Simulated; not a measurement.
# What other settings do to the phonons of AlInH6 (built on the sites of a database entry of AlH3)

Aim: a phonon run on AlInH6 (built on the sites of a database entry of AlH3) at the usual settings, then tests of other inputs against it.

Main program and level: unnamed code; DFT PBEsol, scalar-relativistic, plane waves, PAW.

The structure was built from a prototype and need not be the compound's stable phase.

### 1. Set-up

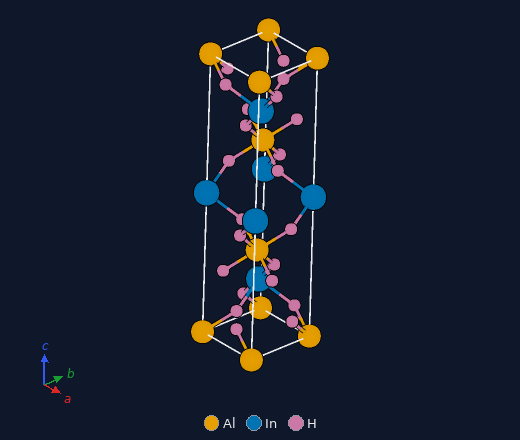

The starting structure, seen slightly off an axis (aluminium orange, indium blue, hydrogen pink). This picture shows the conventional cell, with its axes. Some periodic images of atoms are drawn too.

### 2. Linear response at the zone centre

The cell comes from relaxations at this level that are not shown. The zone centre comes first: it holds the modes that light can see, as far as symmetry allows. The response to a homogeneous field gives the Born charges and the dielectric tensor, and its change with displacement the Raman tensors.

The input, input.yaml:

```yaml
crystal:
  lattice:
    - [2.3028980635, 1.3295771717, 4.1594439441]
    - [-2.3028980635, 1.3295771717, 4.1594439441]
    - [0.0, -2.6591592788, 4.1594423665]
  atoms:
    - { symbol: Al, position: [0.0, 0.0, 0.0] }
    - { symbol: In, position: [0.5, 0.5, 0.5] }
    - { symbol: H, position: [0.9165814507, 0.6106356623, 0.2351242683] }
    - { symbol: H, position: [0.2351242683, 0.9165814507, 0.6106356623] }
    - { symbol: H, position: [0.6106356623, 0.2351242683, 0.9165814507] }
    - { symbol: H, position: [0.0834185493, 0.3893643377, 0.7648757317] }
    - { symbol: H, position: [0.7648757317, 0.0834185493, 0.3893643377] }
    - { symbol: H, position: [0.3893643377, 0.7648757317, 0.0834185493] }
kpoints:
  mp_grid: { grid: [9, 9, 9] }
hamiltonian:
  xc: pbesol
scf:
  occupations: { method: fixed }
output:
  eigenvalues: true
phonons:
  method: dfpt
  dielectric: true
  rigid_motions: translations
  raman: true
```

Launch:

```
> dft run input.yaml --threads 8 --pin off --max-ram 14336MiB --backend cpu --events-out ev --progress --plain --runs-dir out
```

Numbers of over 12 decimals in the logs are rounded to 6 here.

What it wrote:

```text
Engine: dft, aarch64-unknown-linux-gnu
Pseudopotentials: kind: paw
Pseudopotential: Al, paw, valence charge 3, recommended cutoff 420 eV (normal), Al.paw
Pseudopotential: In, paw, valence charge 13, recommended cutoff 420 eV (normal), In.paw
Pseudopotential: H, paw, valence charge 1, recommended cutoff 420 eV (normal), H.paw
Functional definition: PBEsol
  exchange = pbesol_x
  correlation = pbesol_c
Crystal: 8 atoms, lattice volume = 76.414 Å³
Basis set: ecut = 420 eV, 1513 PW (Γ), exchange–correlation on 72×72×72 points (8 copies of the dense FFT grid, shifted against one another)
Bands: 19, of which v1, the nominal top of the filled ones, is band 11 counted from 1 (10 counted from 0)
Symmetry: 6 space group operations
k-points: 365 of 729 (irreducible under 1 space group operation, time reversal used)
Non-local potential: Al, projectors of the file, l = 0: 2, l = 1: 2, l = 2: 1
Non-local potential: In, projectors of the file, l = 0: 2, l = 1: 2, l = 2: 2, l = 3: 2
Non-local potential: H, projectors of the file, l = 0: 2, l = 1: 1
PAW form: soft (Blöchl's): semilocal exchange-correlation on the pseudo side does not see the compensation charge
PAW frozen core: Al, regenerated for the run's functional, and the local potential with it (the file was generated under x = pbe(κ = 0.804, μ = 0.219515), c = pbe(β = 0.066725))
PAW frozen core: In, regenerated for the run's functional, and the local potential with it (the file was generated under x = pbe(κ = 0.804, μ = 0.219515), c = pbe(β = 0.066725))
PAW one-centre angular grid: Al, 110 points (default); XC on 64 Gauss nodes
PAW one-centre angular grid: In, 590 points (default); XC on 64 Gauss nodes
PAW one-centre angular grid: H, 110 points (default); XC on 64 Gauss nodes
Initial density: superposition of atomic densities (neutral atoms: chi_scale 0, normalization atom), corrected by the library's trained network
Initial wavefunctions: pseudopotential atomic-orbital guess
Functional: x = pbesol(κ = 0.804, μ = 0.123457), c = pbesol(β = 0.046)
SCF iter   1: F=—  HF=-6142.452101 eV  |F-HF|=—  |Δ(HF+E_count)|=         —  Δρ=8.09e-3  dr2=4.10e-2  ethr=1.77e-3  ⟨swp⟩=4.9  Hψ=31223  notcnv=0  defer=2157
preconditioner: auto → none  [insulator: Δε(μ)=0.440 eV  Ē_g=15.054 eV  n_scr=14 (ndim 8)  ℏωp=19.9 eV  f_vac=0.000  ε∞_Penn≈2.8]
SCF iter   2: F=—  HF=-6142.439327 eV  |F-HF|=—  |Δ(HF+E_count)|=   1.28e-2  Δρ=2.87e-3  dr2=4.33e-3  ethr=1.86e-4  ⟨swp⟩=2.0  Hψ=10570  notcnv=0  defer=2189
SCF iter   3: F=—  HF=-6142.438318 eV  |F-HF|=—  |Δ(HF+E_count)|=   1.01e-3  Δρ=7.89e-4  dr2=5.09e-4  ethr=1.97e-5  ⟨swp⟩=2.0  Hψ=10739  notcnv=0  defer=2188
SCF iter   4: F=—  HF=-6142.438158 eV  |F-HF|=—  |Δ(HF+E_count)|=   1.61e-4  Δρ=1.60e-4  dr2=1.27e-5  ethr=2.31e-6  ⟨swp⟩=2.0  Hψ=10729  notcnv=0  defer=2188
SCF iter   5: F=—  HF=-6142.438160 eV  |F-HF|=—  |Δ(HF+E_count)|=   1.93e-6  Δρ=2.42e-5  dr2=2.78e-7  ethr=5.75e-8  ⟨swp⟩=2.0  Hψ=10007  notcnv=0  defer=1077
SCF iter   6: F=—  HF=-6142.438160 eV  |F-HF|=—  |Δ(HF+E_count)|=   7.73e-7  Δρ=4.72e-6  dr2=1.12e-8  ethr=1.26e-9  ⟨swp⟩=2.1  Hψ=9730  notcnv=0  defer=943
SCF iter   7: F=—  HF=-6142.438160 eV  |F-HF|=—  |Δ(HF+E_count)|=   2.99e-9  Δρ=1.07e-6  dr2=5.40e-10  ethr=5.08e-11  ⟨swp⟩=2.1  Hψ=9804  notcnv=0  defer=943
SCF iter   8: F=-6142.438160 eV  HF=-6142.438160 eV  |F-HF|=1.82e-12  |Δ(HF+E_count)|=  1.80e-10  Δρ=6.76e-8  dr2=4.15e-12  ethr=1.00e-12  ⟨swp⟩=11.6  Hψ=47051  notcnv=0
SCF 1 converged in 8 iterations: F = -6142.438160 eV  dr2 = 4.15e-12
  greatest PAW one-centre occupation: 0.984 electrons in one spin orbital (limit 2), on the In atom at site 1 (counted from 0), in its partial waves of l = 2
NSCF: frozen V_eff on 25 k-points
DFPT response loops at Γ: preconditioner auto → Resta (q_TF=auto, 2.217 Å⁻¹)  ε∞=11.0 (no band partly filled); β = 1.00, the filter's whole step (`scf.mixing.beta` (0.50) is not read by the response loops at its default; to damp them type it under 1.00, their step now; it binds the ground state too); Broyden in place of MSR1
── the response to a field inside a basis, on 10×10×10 k-points: an SCF that follows is theirs, and a resumed run solves both again ──
Bands: 12, of which v1, the nominal top of the filled ones, is band 11 counted from 1 (10 counted from 0)
k-points: 170
Initial density: handed on by an earlier stage of this run
Initial wavefunctions: pseudopotential atomic-orbital guess (no wavefunctions were taken with the density)
Eigensolver: Dense (170 Hₖ)
SCF iter   1: F=—  HF=-6142.435475 eV  |F-HF|=—  |Δ(HF+E_count)|=         —  Δρ=2.18e-4  dr2=5.93e-6  ethr=1.00e-1
preconditioner: auto → none  [insulator: Δε(μ)=0.556 eV  Ē_g=11.290 eV  n_scr=14 (ndim 8)  ℏωp=19.9 eV  f_vac=0.000  ε∞_Penn≈4.1]
SCF iter   2: F=—  HF=-6142.435483 eV  |F-HF|=—  |Δ(HF+E_count)|=   7.35e-6  Δρ=1.09e-4  dr2=1.47e-6  ethr=2.70e-8
SCF iter   3: F=—  HF=-6142.435485 eV  |F-HF|=—  |Δ(HF+E_count)|=   2.78e-6  Δρ=7.22e-6  dr2=6.36e-8  ethr=6.70e-9
SCF iter   4: F=—  HF=-6142.435485 eV  |F-HF|=—  |Δ(HF+E_count)|=   1.83e-8  Δρ=1.85e-6  dr2=3.09e-9  ethr=2.89e-10
SCF iter   5: F=-6142.435485 eV  HF=-6142.435485 eV  |F-HF|=2.36e-11  |Δ(HF+E_count)|=  5.51e-10  Δρ=2.74e-7  dr2=6.91e-11  ethr=1.40e-11
SCF 1 converged in 5 iterations: F = -6142.435485 eV  dr2 = 6.91e-11
DFPT response loops at Γ: preconditioner auto → Resta (q_TF=auto, 2.217 Å⁻¹)  ε∞=10.4 (no band partly filled); β = 1.00, the filter's whole step (`scf.mixing.beta` (0.50) is not read by the response loops at its default; to damp them type it under 1.00, their step now; it binds the ground state too); Broyden in place of MSR1
DFPT response loops at Γ: mixed as the last ones told, above
SCF converged after 8 iterations
Free energy (F): -6142.438160 eV
Harris-Foulkes:  -6142.438160 eV  (|F-HF|=1.82e-12)
Internal energy: -6142.438160 eV  (E = F + TS)
E sigma→0 (E₀):  -6142.438160 eV
Fermi energy:    3.193082 eV
--- Per-component energies (eV) ---
  E_band       = -106.194919
  E_kinetic    = 348.091056
  E_local      = -1545.623272  (includes V_loc(G=0)·N_el)
  E_nonlocal   = 388.097195
  E_hartree    = 606.833809
  E_xc         = -304.289443
  E_vxc        = -196.295565  (∫ρ·V_xc dr)
  E_paw        = -4544.309078  (= ΣΔE_a)
  E_vpaw       = -314.124903  (= ΣTr[D̂ρ^β])
  E_aug_tail   = -0.007013  (compensation charges beyond the density's cutoff)
  E_ewald      = -1091.486455
  E_core_change = 0.255042  (= ΣΔE_core)
  E_smearing   = -0.000000  (= −TS)
  E_closure    = -0.000000  (closes the sum)
  Σ components = -6142.438160   (vs F -6142.438160, Δ=0.00e0)
--- Band table (eV; the first three rows and the last of 365) ---
[...]
ε∞ (high-frequency dielectric tensor):
        5.803593    -0.000000    -0.000000
       -0.000000     5.803593    -0.000000
       -0.000000    -0.000000     6.274060
  ε⁰ (static dielectric tensor: ions relaxed, cell fixed):
       18.463075     0.000000     0.000000
        0.000000    18.463075    -0.000002
        0.000000    -0.000002    23.205286
  ε⁰ − ε∞ (ionic part):
       12.659482     0.000000     0.000000
        0.000000    12.659482    -0.000002
        0.000000    -0.000002    16.931226
  softest optical mode at Γ: 177.17 cm⁻¹; the repairs (sum rule, projections) moved no ω² at Γ by more than (31.14 cm⁻¹)²
  Born effective charges Z* (e; rows j = field, columns β = displacement):
    site 0:
         2.71032    0.97821    0.00000
        -0.97821    2.71032   -0.00000
        -0.00000   -0.00000    3.16053
    site 1:
         3.08509   -0.58253   -0.00000
         0.58253    3.08509   -0.00000
         0.00000   -0.00000    3.31484
    site 2:
        -0.67535   -0.06336   -0.01427
         0.06854   -1.25645   -0.48929
         0.05094   -0.49136   -1.07923
    site 3:
        -1.10893   -0.31887    0.43087
        -0.18697   -0.82287    0.23229
         0.40007    0.28979   -1.07923
    site 4:
        -1.11342    0.18438   -0.41660
         0.31628   -0.81838    0.25700
        -0.45100    0.20157   -1.07923
    site 5:
        -0.67535   -0.06336   -0.01427
         0.06854   -1.25645   -0.48929
         0.05094   -0.49136   -1.07923
    site 6:
        -1.10893   -0.31887    0.43087
        -0.18697   -0.82287    0.23229
         0.40007    0.28979   -1.07923
    site 7:
        -1.11342    0.18438   -0.41660
         0.31628   -0.81838    0.25700
        -0.45100    0.20157   -1.07923
  Z* charge neutrality: 1.503e-3 e pre-enforcement
  solved inside a basis spanned on kpoints, on 10×10×10 k-points transformed towards the longest dipole: ε∞ is read to err by 2.2e-2, Z* by 1.5e-2 e (field_mesh: kpoints solves on kpoints); Z* is corrected for what the basis lacks
  Raman tensors (in the event stream and the table raman_tensors.tsv): an entry may err by 6.7e-1 Å², one of the second-order susceptibility by 3.0e-19 pm/V (basis, points and sum rule); their sum over the sites missed zero by 8.882e-16 Å² ahead of its enforcement
  optical modes at Γ without the LO–TO term, one row a degenerate level:
      ω (cm⁻¹)  modes    IR ((D/Å)²/amu)  static Raman (Å⁴/amu)  depolarisation
        177.17      2            15.0699                 0.0000               —
        228.77      1             7.1999                 0.0000               —
        452.16      1            85.5446                 0.0000               —
        455.14      2             0.0000               332.2465           0.750
        521.69      2            52.9294                 0.0000               —
        743.44      1             0.0000               706.0557           0.201
        784.85      1             0.0000              4526.7762           0.005
        791.72      2           102.5098                 0.0000               —
        899.68      1             0.0873                 0.0000               —
        942.37      2             0.0000               659.0506           0.750
       1190.54      2             0.0000              1761.7301           0.750
       1485.02      1           111.3776                 0.0000               —
       1528.50      2           161.1796                 0.0000               —
       1771.14      1             0.0000                18.7855           0.441
  optical modes at Γ + LO–TO along q̂ = [1.0000, 0.0000, 0.0000]:
      ω (cm⁻¹)  modes    IR ((D/Å)²/amu)  static Raman (Å⁴/amu)  depolarisation
        177.17      1             7.5349                 0.0000               —
        219.40      1             1.5691                 0.0000               —
        228.77      1             7.1999                 0.0000               —
        452.16      1            85.5446                 0.0000               —
        455.14      2             0.0000               332.2465           0.750
        521.69      1            26.4647                 0.0000               —
        581.48      1             6.3597                 0.0000               —
        743.44      1             0.0000               706.0557           0.201
        784.85      1             0.0000              4526.7762           0.005
        791.72      1            51.2549                 0.0000               —
        899.68      1             0.0873                 0.0000               —
        933.36      1            44.0906                 0.0000               —
        942.37      2             0.0000               659.0506           0.750
       1190.54      2             0.0000              1761.7301           0.750
       1485.02      1           111.3776                 0.0000               —
       1528.50      1            80.5898                 0.0000               —
       1675.37      1           113.8249                 0.0000               —
       1771.14      1             0.0000                18.7855           0.441
  optical modes at Γ + LO–TO along q̂ = [0.0000, 1.0000, 0.0000]:
      ω (cm⁻¹)  modes    IR ((D/Å)²/amu)  static Raman (Å⁴/amu)  depolarisation
        177.17      1             7.5349                 0.0000               —
        219.40      1             1.5691                 0.0000               —
        228.77      1             7.1999                 0.0000               —
        452.16      1            85.5446                 0.0000               —
        455.14      2             0.0000               332.2465           0.750
        521.69      1            26.4647                 0.0000               —
        581.48      1             6.3597                 0.0000               —
        743.44      1             0.0000               706.0557           0.201
        784.85      1             0.0000              4526.7762           0.005
        791.72      1            51.2549                 0.0000               —
        899.68      1             0.0873                 0.0000               —
        933.36      1            44.0906                 0.0000               —
        942.37      2             0.0000               659.0506           0.750
       1190.54      2             0.0000              1761.7301           0.750
       1485.02      1           111.3776                 0.0000               —
       1528.50      1            80.5898                 0.0000               —
       1675.37      1           113.8249                 0.0000               —
       1771.14      1             0.0000                18.7855           0.441
  optical modes at Γ + LO–TO along q̂ = [0.0000, 0.0000, 1.0000]:
      ω (cm⁻¹)  modes    IR ((D/Å)²/amu)  static Raman (Å⁴/amu)  depolarisation
        177.17      2            15.0699                 0.0000               —
        246.16      1             0.4608                 0.0000               —
        455.14      2             0.0000               332.2465           0.750
        521.69      2            52.9294                 0.0000               —
        717.67      1            52.6149                 0.0000               —
        743.44      1             0.0000               706.0557           0.201
        784.85      1             0.0000              4526.7762           0.005
        791.72      2           102.5098                 0.0000               —
        899.99      1             0.1862                 0.0000               —
        942.37      2             0.0000               659.0506           0.750
       1190.54      2             0.0000              1761.7301           0.750
       1528.50      2           161.1796                 0.0000               —
       1671.63      1           150.9476                 0.0000               —
       1771.14      1             0.0000                18.7855           0.441
```

The job ended after 3 min (8 threads of Arm Neoverse V2, shared host; peak memory 2.3 GiB; 23 min of CPU time).

Numbers from this step:

- gap on the k-mesh: 0.4916 eV
- volume per atom: 9.552 Å³
- sum-rule residual before enforcement: 4.94e-5 eV/Å²
- miss of the charge sum rule: 0.001503 e
- estimated error of the dielectric tensor: 0.02152
- estimated error of the Born charges: 0.01533 e
- point group: -3
- highest optical mode at the zone centre (no LO-TO term): 1771 cm⁻¹
- lowest optical zone-centre mode: 177.2 cm⁻¹
- mean high-frequency dielectric constant: 5.960
- largest Born charge (third of the trace): 3.162 e
- mean static dielectric constant: 20.04
- top of the zone-centre spectrum with the field: 1771 cm⁻¹

Without the LO-TO term. Patterns of degenerate modes are one choice out of their space. Modes at Γ, with each element's share of the kinetic energy:

```csv
mode,frequency (cm⁻¹),symmetry,Al %,In %,H %
1,0.0,acoustic,18,78,4
2,0.0,acoustic,18,78,4
3,0.0,acoustic,18,78,4
4,177.2,Eu,67,21,12
5,177.2,Eu,67,21,12
6,228.8,Au,60,21,18
7,452.2,Au,17,0,83
8,455.1,Eg,0,0,100
9,455.1,Eg,0,0,100
10,521.7,Eu,5,0,95
11,521.7,Eu,5,0,95
12,743.4,Ag,0,0,100
13,784.9,Ag,0,0,100
14,791.7,Eu,8,1,91
15,791.7,Eu,8,1,91
16,899.7,Au,3,1,96
17,942.4,Eg,0,0,100
18,942.4,Eg,0,0,100
19,1190.5,Eg,0,0,100
20,1190.5,Eg,0,0,100
21,1485.0,Au,1,0,99
22,1528.5,Eu,1,0,99
23,1528.5,Eu,1,0,99
24,1771.1,Ag,0,0,100
```

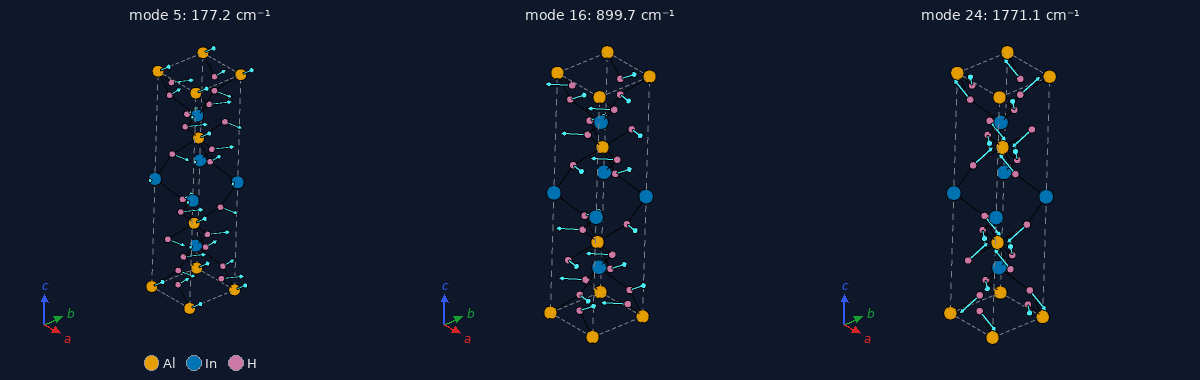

Displacement patterns of modes 5, 16 and 24 at Γ; arrows are exaggerated. Some periodic images of atoms are drawn too.

Before it was imposed, the acoustic sum rule was missed by 4.9e-5 eV/Å² and the charge sum rule by 0.0015 e. Small misses are needed for a sound result but don't prove that mesh and cutoff are converged. The lowest optical mode is real, 177 cm⁻¹.

(Part 1 of 3 ends here.)

[Logs are printed without paths, hosts, clocks, repeated set-up lines and the standing remarks that a program may print on its own settings, such as how far it seeks lower states.]

[Hosts, paths, dates, database ids (printed as entryN), source tags and the programs' standing remarks are cut or masked in the printed files.]
